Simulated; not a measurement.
# H-type MoS2 bilayer (3R stacking) in a perpendicular field

Aim: how the H-type MoS2 bilayer (3R stacking) screens a field along its normal, and what the field does to its bands. A positive field points along +c.

Method: plane-wave DFT, PBE-D3(BJ), built-in PAW.

**1. The structure**

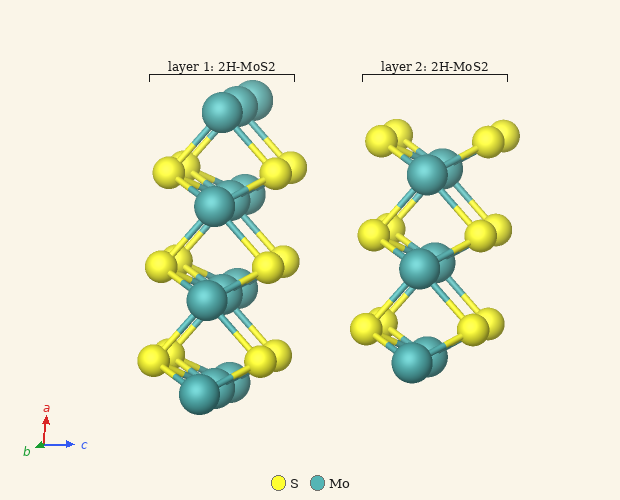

Start, viewed from the side, with the c axis across the page; sulfur yellow, molybdenum teal. 3×2×1 cells are drawn. Bonds to atoms that aren't drawn are left out. Some periodic images of atoms are drawn too.

The cell holds 6 atoms: 4 S and 2 Mo. Cell: a = 3.180 Å, b = 3.180 Å, c = 50.025 Å, α = 90.0°, β = 90.0°, γ = 120.0°. Regions: layer 1: 2H-MoS2, 3 atoms (2 S and 1 Mo); layer 2: 2H-MoS2, 3 atoms (2 S and 1 Mo). Vacuum lies along c.

**2. Relaxing the slab**

The starting cell is a guess, so the in-plane lattice and the atoms are relaxed first, with the slab cut off from its images along the normal.

Input file input.yaml:

```yaml
crystal:
  lattice:
    - [3.18, 0.0, 0.0]
    - [-1.59, 2.753960784, 0.0]
    - [0.0, 0.0, 50.0251954735]
  atoms:
    - { symbol: S, position: [0.3333333333, 0.6666666667, 0.4047960195] }
    - { symbol: Mo, position: [0.0, 0.0, 0.4374055646] }
    - { symbol: S, position: [0.3333333333, 0.6666666667, 0.4700151097] }
    - { symbol: S, position: [0.6666666667, 0.3333333333, 0.5299848903] }
    - { symbol: Mo, position: [0.3333333333, 0.6666666667, 0.5625944354] }
    - { symbol: S, position: [0.6666666667, 0.3333333333, 0.5952039805] }
  periodic: [true, true, false]
kpoints:
  mp_grid: { grid: [12, 12, 1] }
hamiltonian:
  xc: pbe
  dispersion: d3bj
scf:
  occupations: { method: fermi_dirac, width: 0.05 }
  convergence: { dr2_threshold: 1.0e-09 }
relax:
  f_tol: 0.004
  max_steps: 90
  cell: {}
output:
  write_potential: true
  write_density: true
  volumetric_format: npy
```

Run with:

```console
$ dft run input.yaml --threads 2 --pin off --max-ram 4096MiB --backend cpu --events-out ev --progress --plain --runs-dir out
```

Numbers of over 12 decimals in the logs are rounded to 6 here.

What it wrote:

```text
Warning: relax.cell: scf.convergence.dr2_threshold = 1e-9 eV is looser than the 1.57383960415e-10 eV advised for a relaxation that steers and ends on the stress (1e-10 eV for each atom of the cell: 6, times the square of relax.cell.stress_2d_tol = 0.05 N/m over 19.5 Å (the atoms' height at the walk's start and 5 Å past either face), 2.561e-2 GPa, over a crystal's default 0.05). What an SCF threshold leaves in a stress goes as its square root, and in the free energy as the threshold itself, and one threshold admits the most on a small cell: [figures from the program's tests cut] Set scf.convergence.dr2_threshold to 1.57383960415e-10 eV or tighter. [rest of the remark cut]
Engine: dft, x86_64-unknown-linux-gnu
Pseudopotentials: kind: paw
Pseudopotential: S, paw, valence charge 6, recommended cutoff 420 eV (normal), S.paw
Pseudopotential: Mo, paw, valence charge 14, recommended cutoff 420 eV (normal), Mo.paw
Functional definition: PBE
  parameter kappa = 0.804
  parameter beta = 0.066725
  exchange = pbe_x(kappa = kappa, mu = beta*pi^2/3)
  correlation = pbe_c(beta = beta)
Crystal: 6 atoms, lattice volume = 438.100 Å³
Basis set: ecut = 420 eV, 8603 PW (Γ), exchange–correlation on 48×48×720 points (8 copies of the dense FFT grid, shifted against one another)
Bands: 32, of which v1, the nominal top of the filled ones, is band 26 counted from 1 (25 counted from 0)
Symmetry: 6 space group operations
Space group: P3m1 (ITA 156), of the structure as read, at distance tolerance 7.6e-5 Å
k-points: 19 of 144 (time reversal used)
Non-local potential: S, projectors of the file, l = 0: 2, l = 1: 2, l = 2: 2
Non-local potential: Mo, projectors of the file, l = 0: 3, l = 1: 2, l = 2: 2, l = 3: 1
PAW form: soft (Blöchl's): semilocal exchange-correlation on the pseudo side does not see the compensation charge
PAW one-centre angular grid: S, 110 points (default); XC on 64 Gauss nodes
PAW one-centre angular grid: Mo, 590 points (default); XC on 64 Gauss nodes
Initial density: superposition of atomic densities (neutral atoms: chi_scale 0, normalization atom), corrected by the library's trained network
Initial wavefunctions: pseudopotential atomic-orbital guess
Functional: x = pbe(κ = 0.804, μ = 0.219515), c = pbe(β = 0.066725)
SCF iter   1: F=—  HF=-13527.579974 eV  |F-HF|=—  |Δ(HF+E_count)|=         —  Δρ=2.91e-3  dr2=1.00e-1  ethr=1.77e-3  ⟨swp⟩=15.1  Hψ=4787  notcnv=0
preconditioner: auto → Resta (q_TF=auto, 1.913 Å⁻¹)  ε∞=3.0  [insulator: Δε(μ)=1.276 eV  Ē_g=7.454 eV  σ=0.050 eV  W_gap=1.00  n_scr=30 (ndim 8)  ℏωp=10.6 eV  f_vac=0.734  D(μ)=0.00/eV (n_scr^D=0)  ε∞_Penn≈3.0  vacuum switching on, ρ_ref=4.0e-3 e/Å³]
SCF iter   2: F=—  HF=-13527.596491 eV  |F-HF|=—  |Δ(HF+E_count)|=   1.65e-2  Δρ=2.42e-3  dr2=1.61e-1  ethr=1.93e-4  ⟨swp⟩=4.2  Hψ=1351  notcnv=0  defer=3
SCF iter   3: F=—  HF=-13527.583742 eV  |F-HF|=—  |Δ(HF+E_count)|=   1.27e-2  Δρ=1.38e-3  dr2=2.20e-3  ethr=1.93e-4  ⟨swp⟩=2.8  Hψ=990  notcnv=0  defer=3
SCF iter   4: F=—  HF=-13527.589139 eV  |F-HF|=—  |Δ(HF+E_count)|=   5.40e-3  Δρ=4.97e-4  dr2=3.06e-3  ethr=4.24e-6  ⟨swp⟩=3.3  Hψ=1432  notcnv=0  defer=3
SCF iter   5: F=—  HF=-13527.588786 eV  |F-HF|=—  |Δ(HF+E_count)|=   3.53e-4  Δρ=1.29e-4  dr2=2.48e-4  ethr=4.24e-6  ⟨swp⟩=3.0  Hψ=968  notcnv=0  defer=3
SCF iter   6: F=—  HF=-13527.588772 eV  |F-HF|=—  |Δ(HF+E_count)|=   1.40e-5  Δρ=4.92e-5  dr2=1.40e-5  ethr=4.77e-7  ⟨swp⟩=3.3  Hψ=1224  notcnv=0  defer=3
SCF iter   7: F=—  HF=-13527.588775 eV  |F-HF|=—  |Δ(HF+E_count)|=   3.41e-6  Δρ=1.68e-5  dr2=9.45e-6  ethr=2.70e-8  ⟨swp⟩=3.5  Hψ=1467  notcnv=0  defer=3
SCF iter   8: F=—  HF=-13527.588776 eV  |F-HF|=—  |Δ(HF+E_count)|=   3.00e-7  Δρ=1.16e-5  dr2=4.86e-6  ethr=1.82e-8  ⟨swp⟩=2.5  Hψ=878  notcnv=0  defer=3
SCF iter   9: F=—  HF=-13527.588644 eV  |F-HF|=—  |Δ(HF+E_count)|=   1.32e-4  Δρ=6.08e-6  dr2=7.49e-7  ethr=9.34e-9  ⟨swp⟩=2.2  Hψ=789  notcnv=0  defer=3
SCF iter  10: F=—  HF=-13527.588644 eV  |F-HF|=—  |Δ(HF+E_count)|=   3.44e-8  Δρ=1.70e-6  dr2=3.98e-8  ethr=1.44e-9  ⟨swp⟩=3.4  Hψ=1198  notcnv=0  defer=3
SCF iter  11: F=—  HF=-13527.588644 eV  |F-HF|=—  |Δ(HF+E_count)|=   4.61e-9  Δρ=1.99e-6  dr2=5.28e-8  ethr=7.66e-11  ⟨swp⟩=3.5  Hψ=1356  notcnv=0  defer=3
SCF iter  12: F=—  HF=-13527.588644 eV  |F-HF|=—  |Δ(HF+E_count)|=   4.90e-9  Δρ=4.98e-7  dr2=7.36e-9  ethr=7.66e-11  ⟨swp⟩=2.5  Hψ=885  notcnv=0  defer=3
SCF iter  13: F=—  HF=-13527.588644 eV  |F-HF|=—  |Δ(HF+E_count)|=  6.20e-10  Δρ=2.27e-7  dr2=1.58e-9  ethr=1.41e-11  ⟨swp⟩=2.7  Hψ=955  notcnv=0  defer=3
SCF iter  14: F=-13527.588644 eV  HF=-13527.588644 eV  |F-HF|=1.20e-10  |Δ(HF+E_count)|=  8.37e-11  Δρ=9.44e-8  dr2=1.09e-10  ethr=1.92e-12  ⟨swp⟩=11.6  Hψ=4698  notcnv=0
SCF 1 converged in 14 iterations: F = -13527.588644 eV  dr2 = 1.09e-10
  greatest PAW one-centre occupation: 0.998 electrons in one spin orbital (limit 2), on the Mo atom at site 4 (counted from 0), in its partial waves of l = 0
relax step   1: F+E_penalty+E_count = -13527.58864389 eV  Δ(F+E_penalty+E_count) = +0.000e0 eV  max|allowed force component| = 1.255e0 eV/Å  Δτ_max = 0.0000 Å  P = -7.558 N/m  Ω = 438.100 Å³  fix = [c, alpha, beta]  reactions: c +0.000 N/m  (14 SCF iters, accepted)
Crystal: 6 atoms, lattice volume = 437.232 Å³
Basis set: ecut = 420 eV, 8567 PW (Γ), exchange–correlation on 48×48×720 points (8 copies of the dense FFT grid, shifted against one another)
Initial density: handed on by an earlier stage of this run
Initial wavefunctions: those handed on with the density
iter 1 solved again at ethr=3.44e-4 eV; its pass at ethr=3.10e-3 eV (dr2=1.79e-1 eV) is discarded
SCF iter   1: F=—  HF=-13527.763683 eV  |F-HF|=—  |Δ(HF+E_count)|=         —  Δρ=6.90e-3  dr2=2.04e-1  ethr=3.44e-4  ⟨swp⟩=3.0  Hψ=5110  notcnv=0
eigensolver tolerance schedule calibrated: the retry pair's looser diagonalisation under-reported the residual by θ = 0.12 (0.13/decade); ethr = c·dr2/N_el runs at the constant in force after the calibration composes with the one it found (an armed cap, an earlier calibration), c = 6.2e-2
preconditioner: auto → Resta (q_TF=auto, 1.913 Å⁻¹)  ε∞=2.9  [insulator: Δε(μ)=0.862 eV  Ē_g=7.823 eV  σ=0.050 eV  W_gap=1.00  n_scr=30 (ndim 8)  ℏωp=10.7 eV  f_vac=0.744  D(μ)=0.00/eV (n_scr^D=0)  ε∞_Penn≈2.9  vacuum switching on, ρ_ref=4.4e-3 e/Å³]
SCF iter   2: F=—  HF=-13527.739452 eV  |F-HF|=—  |Δ(HF+E_count)|=   2.42e-2  Δρ=3.76e-3  dr2=9.72e-2  ethr=2.41e-4  ⟨swp⟩=4.4  Hψ=1422  notcnv=0  defer=1
SCF iter   3: F=—  HF=-13527.729908 eV  |F-HF|=—  |Δ(HF+E_count)|=   9.54e-3  Δρ=2.47e-3  dr2=3.72e-2  ethr=1.15e-4  ⟨swp⟩=3.8  Hψ=1343  notcnv=0  defer=4
[...]
SCF iter   7: F=—  HF=-13527.785197 eV  |F-HF|=—  |Δ(HF+E_count)|=   3.32e-5  Δρ=7.07e-5  dr2=2.09e-4  ethr=1.56e-7  ⟨swp⟩=3.6  Hψ=1531  notcnv=0  defer=1
SCF iter   8: F=—  HF=-13527.785192 eV  |F-HF|=—  |Δ(HF+E_count)|=   5.80e-6  Δρ=5.67e-5  dr2=1.65e-5  ethr=1.56e-7  ⟨swp⟩=2.9  Hψ=958  notcnv=0  defer=1
SCF iter   9: F=—  HF=-13527.785187 eV  |F-HF|=—  |Δ(HF+E_count)|=   4.80e-6  Δρ=9.52e-6  dr2=5.33e-7  ethr=3.17e-8  ⟨swp⟩=3.3  Hψ=1313  notcnv=0  defer=1
SCF iter  10: F=—  HF=-13527.785051 eV  |F-HF|=—  |Δ(HF+E_count)|=   1.36e-4  Δρ=6.88e-6  dr2=5.79e-7  ethr=1.02e-9  ⟨swp⟩=3.4  Hψ=1450  notcnv=0  defer=1
SCF iter  11: F=—  HF=-13527.785051 eV  |F-HF|=—  |Δ(HF+E_count)|=   6.37e-8  Δρ=1.55e-6  dr2=2.28e-8  ethr=1.02e-9  ⟨swp⟩=2.8  Hψ=935  notcnv=0  defer=1
SCF iter  12: F=—  HF=-13527.785051 eV  |F-HF|=—  |Δ(HF+E_count)|=   5.01e-9  Δρ=6.84e-7  dr2=3.69e-9  ethr=4.38e-11  ⟨swp⟩=3.4  Hψ=1450  notcnv=0  defer=1
SCF iter  13: F=-13527.785051 eV  HF=-13527.785051 eV  |F-HF|=3.35e-10  |Δ(HF+E_count)|=  1.13e-10  Δρ=2.31e-7  dr2=9.22e-10  ethr=1.92e-12  ⟨swp⟩=12.6  Hψ=5269  notcnv=0
SCF 3 converged in 13 iterations: F = -13527.785051 eV  dr2 = 9.22e-10
relax step   3: F+E_penalty+E_count = -13527.78505057 eV  Δ(F+E_penalty+E_count) = -5.916e-2 eV  max|allowed force component| = 2.232e-1 eV/Å  Δτ_max = 0.1943 Å  P = +0.437 N/m  Ω = 429.487 Å³  energy of the carried Pulay correction = +2.208e-4 eV  fix = [c, alpha, beta]  reactions: c +0.000 N/m  (13 SCF iters, accepted)
[...]
relax step   4: F+E_penalty+E_count = -13527.79971779 eV  Δ(F+E_penalty+E_count) = -1.467e-2 eV  max|allowed force component| = 1.589e-2 eV/Å  Δτ_max = 0.1350 Å  P = -0.193 N/m  Ω = 431.098 Å³  energy of the carried Pulay correction = +1.791e-4 eV  fix = [c, alpha, beta]  reactions: c -0.000 N/m  (14 SCF iters, accepted)
[...]
relax step   5: F+E_penalty+E_count = -13527.80046016 eV  Δ(F+E_penalty+E_count) = -7.424e-4 eV  max|allowed force component| = 2.877e-2 eV/Å  Δτ_max = 0.0268 Å  P = +0.106 N/m  Ω = 430.684 Å³  energy of the carried Pulay correction = +1.898e-4 eV  fix = [c, alpha, beta]  reactions: c +0.000 N/m  (11 SCF iters, accepted)
[...]
relax step   6: F+E_penalty+E_count = -13527.80048956 eV  Δ(F+E_penalty+E_count) = -2.941e-5 eV  max|allowed force component| = 1.133e-2 eV/Å  Δτ_max = 0.0030 Å  P = -0.021 N/m  Ω = 430.828 Å³  energy of the carried Pulay correction = +1.861e-4 eV  fix = [c, alpha, beta]  reactions: c -0.000 N/m  (8 SCF iters, accepted)
[...]
relax step   7: F+E_penalty+E_count = -13527.80049415 eV  Δ(F+E_penalty+E_count) = -4.585e-6 eV  max|allowed force component| = 6.810e-4 eV/Å  Δτ_max = 0.0006 Å  P = +0.002 N/m  Ω = 430.831 Å³  energy of the carried Pulay correction = +1.860e-4 eV  fix = [c, alpha, beta]  reactions: c +0.000 N/m  (7 SCF iters, accepted)
Initial wavefunctions: pseudopotential atomic-orbital guess (no wavefunctions were taken with the density)
iter 1 solved again at ethr=9.54e-8 eV; its pass at ethr=3.10e-3 eV (dr2=4.96e-5 eV) is discarded
SCF iter   1: F=—  HF=-13527.800400 eV  |F-HF|=—  |Δ(HF+E_count)|=         —  Δρ=1.19e-5  dr2=9.49e-8  ethr=9.54e-8  ⟨swp⟩=6.6  Hψ=8113  notcnv=0
preconditioner: auto → Resta (q_TF=auto, 1.918 Å⁻¹)  ε∞=2.9  [insulator: Δε(μ)=1.188 eV  Ē_g=7.792 eV  σ=0.050 eV  W_gap=1.00  n_scr=30 (ndim 8)  ℏωp=10.7 eV  f_vac=0.742  D(μ)=0.00/eV (n_scr^D=0)  ε∞_Penn≈2.9  vacuum switching on, ρ_ref=4.4e-3 e/Å³]
SCF iter   2: F=—  HF=-13527.800296 eV  |F-HF|=—  |Δ(HF+E_count)|=   1.05e-4  Δρ=5.66e-6  dr2=2.69e-8  ethr=1.82e-10  ⟨swp⟩=4.2  Hψ=1939  notcnv=0
SCF iter   3: F=—  HF=-13527.800296 eV  |F-HF|=—  |Δ(HF+E_count)|=   1.64e-8  Δρ=2.32e-6  dr2=3.11e-8  ethr=5.17e-11  ⟨swp⟩=3.0  Hψ=1262  notcnv=0
SCF iter   4: F=—  HF=-13527.800296 eV  |F-HF|=—  |Δ(HF+E_count)|=  2.11e-10  Δρ=6.43e-7  dr2=2.65e-9  ethr=5.17e-11  ⟨swp⟩=2.7  Hψ=967  notcnv=0
SCF iter   5: F=-13527.800296 eV  HF=-13527.800296 eV  |F-HF|=3.02e-10  |Δ(HF+E_count)|=  2.98e-10  Δρ=2.78e-7  dr2=6.56e-10  ethr=1.92e-12  ⟨swp⟩=15.4  Hψ=5420  notcnv=0
SCF 8 converged in 5 iterations: F = -13527.800296 eV  dr2 = 6.56e-10
relax step   8: F+E_penalty+E_count = -13527.80029556 eV  Δ(F+E_penalty+E_count) = +1.986e-4 eV  max|allowed force component| = 7.135e-4 eV/Å  Δτ_max = 0.0000 Å  P = +0.003 N/m  Ω = 430.831 Å³  fix = [c, alpha, beta]  reactions: c +0.000 N/m  stress off target by 3.36e-3 N/m on what of the cell is left free  SCF on the basis re-selected at this cell (its energy is not comparable with the rows above)  (5 SCF iters)
basis re-selected at this cell: Δ(F+E_penalty+E_count) = +1.986e-4 eV, ΔP = +0.002 N/m vs the last step (what re-selecting the basis moved, of the pressure what is left beyond the Pulay correction that the steps carried, after the strain that the cell walked since its last selection, with what the two solves' SCF thresholds leave and, on support functions, any second-order correction that the steps lacked; it is no m [...]
SCF converged after 5 iterations
Free energy (F): -13527.800296 eV
Harris-Foulkes:  -13527.800296 eV  (|F-HF|=3.02e-10)
Internal energy: -13527.800295 eV  (E = F + TS)
E sigma→0 (E₀):  -13527.800295 eV
Entropy (-TS):   -0.000000 eV (-0.000 meV/atom)
Fermi energy:    -4.832324 eV
--- Per-component energies (eV) ---
  E_band       = -1152.671207
  E_kinetic    = 1313.432641
  E_local      = -253033.790178  (includes V_loc(G=0)·N_el)
  E_nonlocal   = 398.432620
  E_hartree    = 125643.391135
  E_xc         = -757.556273
  E_vxc        = -810.740578  (∫ρ·V_xc dr)
  E_paw        = -8803.145373  (= ΣΔE_a)
  E_vpaw       = -306.788640  (= ΣTr[D̂ρ^β])
  E_aug_tail   = 0.000079  (compensation charges beyond the density's cutoff)
  E_ewald      = 121713.693758
  E_disp       = -2.258705  (pairwise vdW)
  E_smearing   = -0.000000  (= −TS)
  E_closure    = -0.000000  (closes the sum)
  Σ components = -13527.800296   (vs F -13527.800296, Δ=0.00e0)
--- Forces (eV/Å), atoms counted from 1 ---
  atom   1  S      0.00000000    -0.00000000    -0.00052857
  atom   2  Mo    -0.00000000    -0.00000000     0.00004923
  atom   3  S      0.00000000    -0.00000000     0.00050914
  atom   4  S      0.00000000    -0.00000000    -0.00071406
  atom   5  Mo    -0.00000000    -0.00000000    -0.00002894
  atom   6  S      0.00000000    -0.00000000     0.00071004
  max |Σ_I F_I| component: 3.16e-6 eV/Å
--- 2D stress c σ (N/m, compression-positive) ---
        0.003359       0.000000      -0.000000
        0.000000       0.003359       0.000000
       -0.000000       0.000000       0.000000
  P = ½ c Tr σ = 0.0034 N/m
--- Band table (eV; the first three rows and the last of 19) ---
  k-point 0: bands = [... 22 lower, -7.3493, -7.1904, -6.1928, -5.3777, -3.1543, -3.1543, -3.0614, -3.0614, ... 2 higher]
  k-point 1: bands = [... 22 lower, -7.2550, -6.8410, -6.2090, -5.5328, -3.2638, -3.1980, -3.1500, -3.0759, ... 2 higher]
  k-point 2: bands = [... 22 lower, -7.2391, -6.7840, -6.3565, -6.0193, -3.6988, -3.4546, -3.3401, -3.3008, ... 2 higher]
  k-point 18: bands = [... 22 lower, -8.1979, -8.0329, -5.9687, -5.8829, -4.1892, -4.1173, -2.9684, -2.9536, ... 2 higher]
  the weakly bound empty levels are not read free of the cell's end (no_gap_told)
--- Relaxed structure (7 steps of the walk, 7 accepted, 1 SCFs on fresh bases) ---
  F+E_penalty+E_count = -13527.80029556 eV   max|allowed force component| = 7.135e-4 eV/Å   (the final SCF, on the basis selected at the relaxed cell)
  cell:  # Å, volume = 430.8309 Å³
    - [3.153506, 0.0, 0]
    - [-1.576753, 2.731017, 0]
    - [0, 0, 50.0251954735]
  atoms:
    - { symbol: S, position: [0.333333, 0.666667, 0.408517] }
    - { symbol: Mo, position: [-1.8503717076816678e-17, -2.4671622769088907e-17, 0.439854] }
    - { symbol: S, position: [0.333333, 0.666667, 0.471111] }
    - { symbol: S, position: [0.666667, 0.333333, 0.528879] }
    - { symbol: Mo, position: [0.333333, 0.666667, 0.560160] }
    - { symbol: S, position: [0.666667, 0.333333, 0.591479] }
```

It took 4.3 min on 2 threads of Intel Xeon at 2.50GHz (Skylake/Cascade Lake), shared host; peak memory 0.72 GiB.

Step by step:

```csv
step,energy less that of the first step (eV),largest force component (eV/Å),volume (Å³)
1,0.0000,1.2555,438.10
2,-0.1372,0.8296,437.23
3,-0.1964,0.2232,429.49
4,-0.2111,0.0159,431.10
5,-0.2118,0.0288,430.68
6,-0.2118,0.0113,430.83
7,-0.2118,0.0007,430.83
8*,-0.2117,0.0007,430.83
```

Relaxation steps marked * repeat the geometry before them on a plane-wave basis chosen anew for their cell, so energy and pressure can jump there.

Forces are held to the 6 operations that the run works with; a distortion that breaks them can't arise in this run.

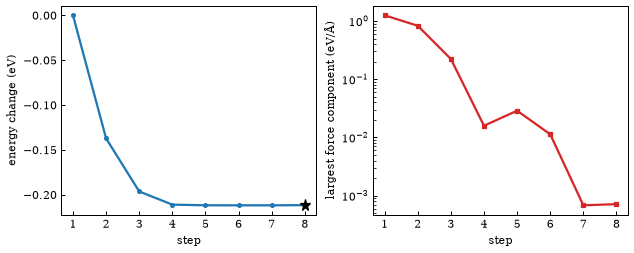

Energy and largest force along the relaxation. Stars mark steps on a basis chosen anew.

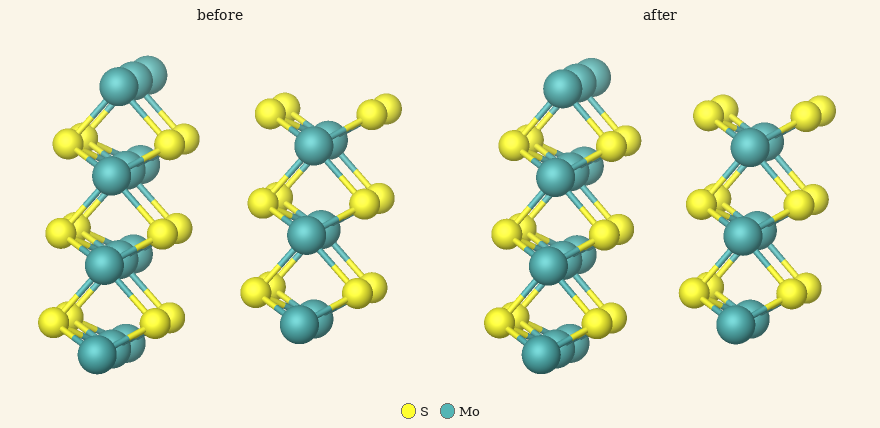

Before and after, at one scale. Bonds to atoms that aren't drawn are left out.

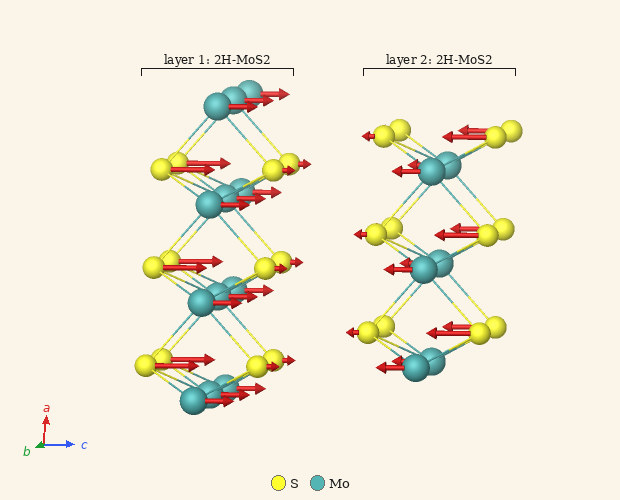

Displacements in the relaxation, exaggerated, measured against the changing cell; the longest in the cell stands for 0.19 Å. Bonds to atoms that aren't drawn are left out. 3×2×1 cells are drawn. Some periodic images of atoms are drawn too.

```csv
cell as run,before,after,change
a (Å),3.180,3.154,-0.8 %
b (Å),3.180,3.154,-0.8 %
```

The atoms that moved most (Å, along periodic axes as changes of fractional coordinates times the final cell, across vacuum about the mean position):

```csv
atom,dx,dy,dz,length
S6,0.000,0.000,-0.186,0.186
S1,0.000,0.000,0.186,0.186
Mo2,0.000,0.000,0.122,0.122
Mo5,0.000,0.000,-0.122,0.122
S4,0.000,0.000,-0.055,0.055
S3,0.000,0.000,0.055,0.055
```

Final coordinates:

```cif
data_structure
_symmetry_space_group_name_H-M 'P 1'
_symmetry_Int_Tables_number 1
_cell_length_a 3.1535
_cell_length_b 3.1535
_cell_length_c 50.0252
_cell_angle_alpha 90.000
_cell_angle_beta 90.000
_cell_angle_gamma 120.000
_cell_volume 430.83
loop_
_atom_site_label
_atom_site_type_symbol
_atom_site_fract_x
_atom_site_fract_y
_atom_site_fract_z
_atom_site_occupancy
S1 S 0.33333 0.66667 0.40852 1
Mo2 Mo 0.00000 0.00000 0.43985 1
S3 S 0.33333 0.66667 0.47111 1
S4 S 0.66667 0.33333 0.52888 1
Mo5 Mo 0.33333 0.66667 0.56016 1
S6 S 0.66667 0.33333 0.59148 1
```

The lattice constant a goes from 3.180 to 3.154 Å.

(Part 1 of 3 ends here.)

[Logs are printed without paths, hosts, clocks, repeated set-up lines and the standing remarks that a program may print on its own settings, such as how far it seeks lower states.]

[Hosts, paths, dates, database ids (printed as entryN), source tags and the programs' standing remarks are cut or masked in the printed files.]

[Maps of the electrostatic potential energy from the program leave out the sawtooth potential of an applied field or a dipole correction, so their vacuum need not be flat; planar profiles and work functions include it.]
